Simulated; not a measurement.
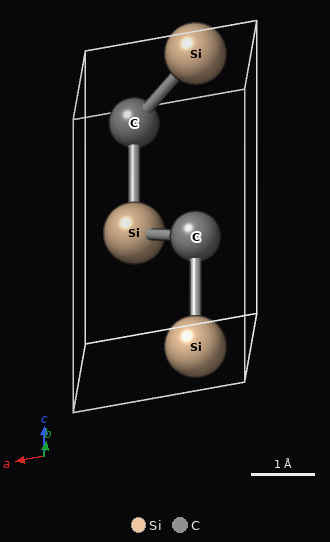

Fig. 1: The input geometry (ball-and-stick view of the cell of the calculation, seen at an oblique angle). An atom can appear more than once, as a periodic image. Near neighbours in the periodic cell (some may lie outside the picture): Si has 4 C at 1.88 to 1.90 Å; C has 4 Si at 1.88 to 1.90 Å.

# Single-point calculation, with input and output: SiC

SiC (P6₃mc, 4 atoms in the cell), computed with DFT, r2SCAN, plane waves, PAW, no spin polarisation.

The structure was built on a prototype by a generator. Some settings of this run were made unusual or wrong on purpose. The geometry comes from this level: r2SCAN.

### Input
```yaml
crystal:
  lattice:
    - [3.0753562516, 0.0, 0.0]
    - [-1.5376781258, 2.6633366395, 0.0]
    - [0.0, 0.0, 5.0481081077]
  atoms:
    - { symbol: Si, position: [0.3333333333, 0.6666666667, -0.0004084095] }
    - { symbol: Si, position: [0.6666666667, 0.3333333333, 0.4995915905] }
    - { symbol: C, position: [0.3333333333, 0.6666666667, 0.3754084095] }
    - { symbol: C, position: [0.6666666667, 0.3333333333, 0.8754084095] }
kpoints:
  mp_grid: { grid: [6, 6, 4] }
hamiltonian:
  xc: r2scan
scf:
  occupations: { method: fixed }
  n_extra_bands: 5
  max_iter: 86
output:
  forces: true
  stress: true
  eigenvalues: true
basis:
  ecutwfc: 40
```

Launched with:
```bash
dft run input.yaml --threads 4 --pin off --max-ram 3686MiB --backend cpu --events-out ev --progress --plain --runs-dir out
```

### The program's output
```
Warning: basis.ecutwfc = 40 eV is below the records' recommended 500 eV, and the density's cutoff is lower with it unless basis.ecutrho_ratio is high enough to keep the records' density cutoff: compare with a run at a higher cutoff
scf.n_extra_bands = 5 over 8 filled bands (N_el = 16.0): the run solves 13 bands
Engine: dft, aarch64-unknown-linux-gnu
Pseudopotentials: kind: paw
Pseudopotential: Si, paw, valence charge 4, recommended cutoff 500 eV (meta_gga), Si.paw
Pseudopotential: C, paw, valence charge 4, recommended cutoff 500 eV (meta_gga), C.paw
Functional definition: r2SCAN
  parameter k0 = 0.174
  parameter k1 = 0.065
  parameter a1 = 4.9479
  exchange = r2scan_x(k0 = k0, k1 = k1, a1 = a1)
  correlation = r2scan_c
Crystal: 4 atoms, lattice volume = 41.348 Å³
Basis set: ecut = 40 eV, 23 PW (Γ), exchange–correlation on 32×32×48 points (64 copies of the dense FFT grid, shifted against one another)
Bands: 13, of which v1, the nominal top of the filled ones, is band 8 counted from 1 (7 counted from 0)
Symmetry: 12 space group operations
Space group: P63mc (ITA 186), of the structure as read, at distance tolerance 3.5e-5 Å
k-points: 21 of 144 (time reversal used)
Non-local potential: Si, projectors of the file, l = 0: 2, l = 1: 2, l = 2: 2
Non-local potential: C, projectors of the file, l = 0: 2, l = 1: 2, l = 2: 1
PAW form: soft (Blöchl's): semilocal exchange-correlation on the pseudo side does not see the compensation charge
PAW frozen core: Si, regenerated for the run's functional (the file was generated under x = pbe(κ = 0.804, μ = 0.2195149727645171), c = pbe(β = 0.06672455060314922))
PAW frozen core: C, regenerated for the run's functional (the file was generated under x = pbe(κ = 0.804, μ = 0.2195149727645171), c = pbe(β = 0.06672455060314922))
PAW one-centre angular grid: Si, 302 points (default); XC on 160 Gauss nodes
PAW one-centre angular grid: C, 302 points (default); XC on 239 of its mesh's 2573 points in the sphere
Initial density: superposition of atomic densities (neutral atoms: chi_scale 0, normalization atom), corrected by the library's trained network
Initial wavefunctions: pseudopotential atomic-orbital guess
Functional: x = r2scan, c = r2scan; τ floored in thin density (d = 2e-4 eV/Å³)
SCF iter   1: F=—  HF=-1743.987914 eV  |F-HF|=—  |Δ(HF+E_count)|=         —  Δρ=2.45e-1  dr2=2.71e1  dr2_τ=9.15e-1  ethr=1.77e-3  ⟨swp⟩=1.0  Hψ=512  notcnv=0
preconditioner: auto → none  [insulator: Δε(μ)=0.264 eV  Ē_g=13.494 eV  n_scr=2 (ndim 8)  ℏωp=23.1 eV  f_vac=0.000  ε∞_Penn≈3.9]
SCF iter   2: F=—  HF=-1731.128153 eV  |F-HF|=—  |Δ(HF+E_count)|=    1.29e1  Δρ=1.03e-1  dr2=4.15e0  dr2_τ=7.07e-3  ethr=1.77e-3  ⟨swp⟩=2.0  Hψ=617  notcnv=0  defer=38
SCF iter   3: F=—  HF=-1729.100008 eV  |F-HF|=—  |Δ(HF+E_count)|=    2.03e0  Δρ=1.07e-2  dr2=2.70e-2  dr2_τ=3.70e-4  ethr=1.77e-3  ⟨swp⟩=2.0  Hψ=463  notcnv=0  defer=48
SCF iter   4: F=—  HF=-1729.097248 eV  |F-HF|=—  |Δ(HF+E_count)|=   2.76e-3  Δρ=1.38e-3  dr2=1.06e-3  dr2_τ=6.13e-6  ethr=1.69e-4  ⟨swp⟩=1.5  Hψ=423  notcnv=0  defer=27
SCF iter   5: F=—  HF=-1729.096820 eV  |F-HF|=—  |Δ(HF+E_count)|=   4.27e-4  Δρ=3.78e-4  dr2=7.61e-5  dr2_τ=3.18e-7  ethr=6.60e-6  ⟨swp⟩=1.2  Hψ=263  notcnv=0  defer=30
SCF iter   6: F=—  HF=-1729.096796 eV  |F-HF|=—  |Δ(HF+E_count)|=   2.41e-5  Δρ=6.81e-6  dr2=2.21e-8  dr2_τ=2.67e-10  ethr=6.25e-10  ⟨swp⟩=5.5  Hψ=1322  notcnv=0
SCF iter   7: F=-1729.096796 eV  HF=-1729.096796 eV  |F-HF|=6.53e-11  |Δ(HF+E_count)|=   1.20e-9  Δρ=1.01e-6  dr2=3.14e-10  dr2_τ=3.04e-12  ethr=1.38e-10  ⟨swp⟩=1.9  Hψ=740  notcnv=0
SCF 1 converged in 7 iterations: F = -1729.096796 eV  dr2 = 3.14e-10
  greatest PAW one-centre occupation: 0.693 electrons in one spin orbital (limit 2), on the C atom at site 3 (counted from 0), in its partial waves of l = 0
```

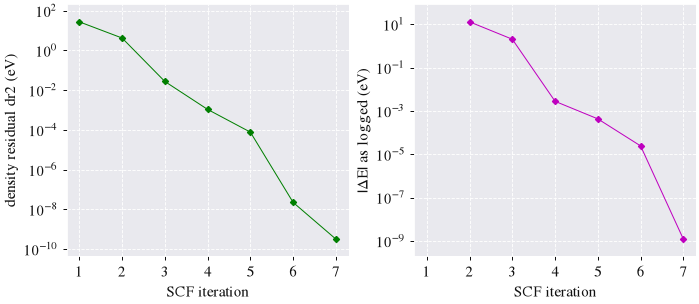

Fig. 2: Convergence of the self-consistent field: density residual dr2 and size of the energy change against the SCF iteration. The residual falls at every step.

```
SCF converged after 7 iterations
Free energy (F): -1729.096796 eV
Harris-Foulkes:  -1729.096796 eV  (|F-HF|=6.53e-11)
Internal energy: -1729.096796 eV  (E = F + TS)
E sigma→0 (E₀):  -1729.096796 eV
Fermi energy:    13.403839 eV
--- Per-component energies (eV) ---
  E_band       = 62.916122
  E_kinetic    = 228.540665
  E_local      = -68.842014  (includes V_loc(G=0)·N_el)
  E_nonlocal   = 89.747561
  E_hartree    = 19.041324
  E_xc         = -196.058057
  E_vxc        = -226.036569  (∫ρ·V_xc dr)
  E_paw        = -1232.697538  (= ΣΔE_a)
  E_vpaw       = -8.542084  (= ΣTr[D̂ρ^β])
  E_aug_tail   = 0.283964  (compensation charges beyond the density's cutoff)
  E_vtau       = 9.681929  (kinetic-family band-sum trace: ∫τ·v_τ [+ j·A + Jᵃ·Aᵃ] dr)
  E_ewald      = -568.910286
  E_core_change = -0.202413  (= ΣΔE_core)
  E_smearing   = -0.000000  (= −TS)
  E_closure    = 0.000000  (closes the sum)
  Σ components = -1729.096796   (vs F -1729.096796, Δ=0.00e0)
--- Forces (eV/Å), atoms counted from 1 ---
  atom   1  Si     0.00000000    -0.00000000     0.42702933
  atom   2  Si     0.00000000     0.00000000     0.42702933
  atom   3  C      0.00000000    -0.00000000    -0.41019421
  atom   4  C      0.00000000     0.00000000    -0.41019421
  max |Σ_I F_I| component: 3.37e-2 eV/Å
--- Stress (GPa, compression-positive) ---
      -14.383795       0.000000       0.000000
        0.000000     -14.383795      -0.000000
        0.000000      -0.000000     -19.337925
  P = ⅓ Tr σ = -16.0352 GPa (-160.352 kbar)
--- Band table (eV; the first three rows and the last of 21) ---
  k-point 0: bands = ["-9.1488", "-6.0419", "2.3665", "11.5543", "11.5543", "12.4068", "12.4068", "13.4038", "16.2673", "16.3658", "18.4021", "18.4021", "19.6319"]
  k-point 1: bands = ["-9.1067", "-7.0814", "2.9958", "9.0638", "10.6224", "10.6224", "11.8360", "11.8360", "15.8677", "16.8821", "18.3872", "18.3872", "20.4218"]
  k-point 2: bands = ["-8.3906", "-8.3906", "5.6401", "5.6401", "11.1380", "11.1380", "11.1380", "11.1380", "16.3843", "16.3843", "19.1923", "19.1923", "19.1923"]
  k-point 20: bands = ["-4.8524", "-4.8524", "3.5479", "3.5479", "5.7124", "5.7124", "10.6163", "10.6163", "17.1460", "17.1460", "20.9293", "20.9293", "25.1678"]
```

### Outcome

| quantity | value |
| --- | --- |
| outcome | converged |
| space group (tolerance 0.01 Å) | P6₃mc (186) |
| electrons treated | 16 |
| free energy | −1729.0968 eV |
| Fermi energy | 13.404 eV |
| gap on the k-point mesh | 1.02 eV |
| pressure | −16.04 GPa |
| largest force (length of the vector) | 0.427 eV/Å |
| hardware | 4 threads of Arm Neoverse N1, 112 GiB of memory available, shared host |
| peak memory | 0.24 GiB |

### Diagnosis

Some settings of this run were drawn to be unusual or wrong. It converged; results that depend on the unusual settings are not reference values. Notes on the run: the cutoff is below the recommended one.

Timing: the run behind this (4 atoms in its input) took 0.48 s of wall time on 4 threads of Arm Neoverse N1. The machine was shared, and the program was a development build.
